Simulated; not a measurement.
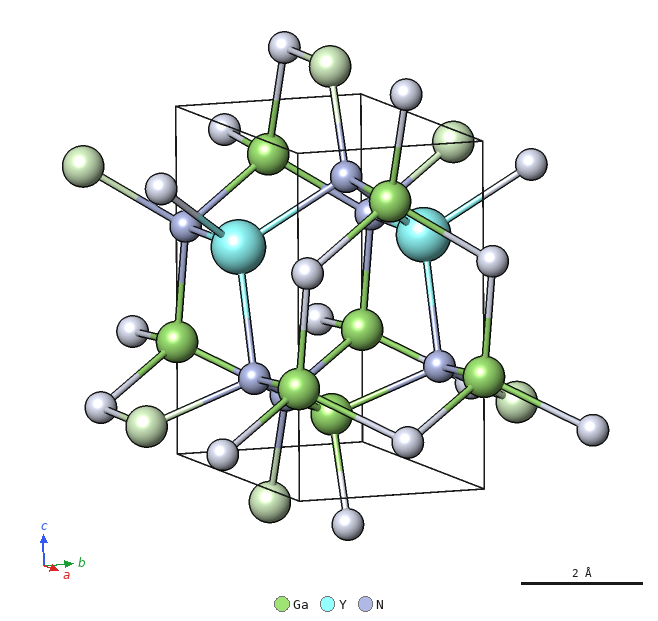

Ball-and-stick drawing of the structure, looking slightly off an axis. The conventional unit cell is drawn as a box. Atoms just outside the outline that bond to atoms inside are added, in fainter colours.

YGa3N4, space group Pm (No. 6), a = 5.304 Å, b = 3.332 Å, c = 5.851 Å, α = 90.00°, β = 90.70°, γ = 90.00°. The initial geometry was a structure type filled with these elements by a generator (whether the compound takes this form wasn't checked). Earlier steps of the study may have refined or changed the cell and positions. It went into a calculation with the program.

This one geometry was computed with an electronic-structure code (DFT, plane waves, PAW) at five levels of theory: HSE06, PBE with spin-orbit coupling, PBE0, r2SCAN and PBE. It was relaxed beforehand with r2SCAN.

Question: Which level gives the highest pressure at this volume, and what does that say about its equilibrium volume?

Answer: Highest: PBE with spin-orbit coupling (4.3 GPa) and PBE (4.3 GPa), which points to the largest equilibrium volume. Lowest, with the smallest volume: HSE06 (-0.4 GPa), PBE0 (-0.5 GPa) and r2SCAN (0.0 GPa). Levels within 0.5 GPa of each other can't be told apart.

Question: How does the band gap change with the level of theory?

Answer: PBE: a gap of 1.30 eV, indirect; PBE with spin-orbit coupling: a gap of 1.30 eV, indirect; r2SCAN: a gap of 1.67 eV, indirect; HSE06: a gap of 2.52 eV, indirect; PBE0: a gap of 3.22 eV, indirect.

Question: Collect the results in a table.

Answer:
| level | cutoff (eV) | k-mesh of the run's cell | gap (eV) | pressure (GPa) |
| --- | --- | --- | --- | --- |
| HSE06 | 420 | 4×4×4 | 2.52 | -0.4 |
| PBE with spin-orbit coupling | 420 | 6×8×4 | 1.30 | 4.3 |
| PBE0 | 420 | 4×4×4 | 3.22 | -0.5 |
| r2SCAN | 500 | 6×8×4 | 1.67 | 0.0 |
| PBE | 420 | 6×8×4 | 1.30 | 4.3 |

Gaps are taken on the k-mesh, the band path or extra points of each run.

Cost: 5 timed runs behind this (inputs of 8 atoms) took 13 s to 2.4 min of wall time each (median 78 s), on 4 threads of Arm Neoverse V2. For example: PBE band structure, 13 s; r2SCAN single point, 21 s; PBE0 single point, 2.2 min; HSE06 single point, 2.4 min. Launch command: `dft run input.yaml --threads 4 --pin off --max-ram 6451MiB --backend cpu --events-out ev --progress --plain --runs-dir out`. This isn't a like-for-like benchmark. The hosts were shared with other jobs. The program was a development build.
